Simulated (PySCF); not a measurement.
```xyz
6

W     0.0000   -0.0360   -0.2451
O     1.4409    0.1698   -1.2183
O     0.0000    1.0713    1.1119
O    -1.4409    0.1698   -1.2183
C     0.0000   -2.0470    0.5332
N     0.0000   -3.1378    0.9546
```

Core potentials replace the inner electrons of W.

Computed with RKS r2SCAN, W def2-SVP with ECP60, O def2-SVP, C def2-SVP, N def2-SVP; non-relativistic Hamiltonian with scalar-relativistic core potentials where named; density fitting in PySCF.

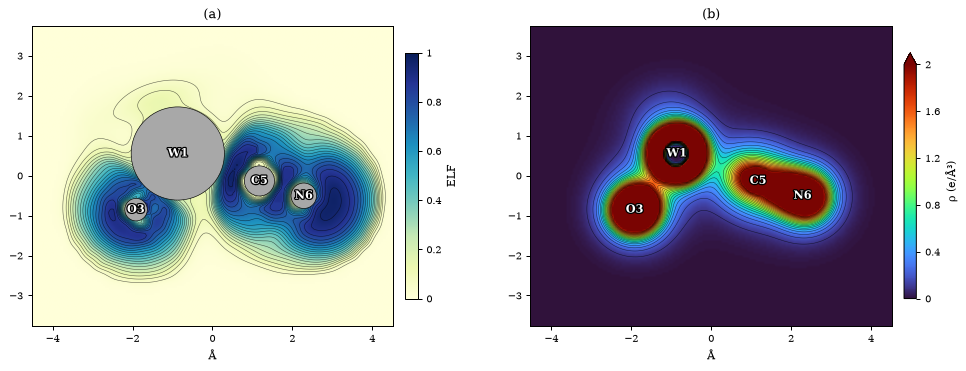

CNO₃W (charge −1). (a) ELF; (b) electron density on the plane of atoms O3, W1 and C5. Grey discs cover the atomic cores in the ELF map.

Q: What does the map show?

A:
- The section cuts through W, O, C and N sites.
- C–N (1.17 Å): the density is about 3.4 e/Å³ at the midpoint; the ELF peaks at about 0.85 between the atoms: a multiple bond.
- W–O (1.75 Å): ρ at the midpoint is about 1.6 e/Å³; the ELF peaks at about 0.75 in the valence shell of O, 0.5 Å from its nucleus, and drops to about 0.35 between the two atoms.
- C–W (2.16 Å): the density is about 0.73 e/Å³ at the midpoint; the ELF peaks at about 0.95 in the valence shell of C, 0.7 Å from its nucleus, and is about 0.40 at the midpoint.
- The ELF also peaks beside N6, away from the bonds: lone-pair regions.

The PySCF run behind this (6 atoms in its input) needed 17 s (wall time) on 2 threads of AMD EPYC 9R45 (Zen 5). The host was shared with other jobs.
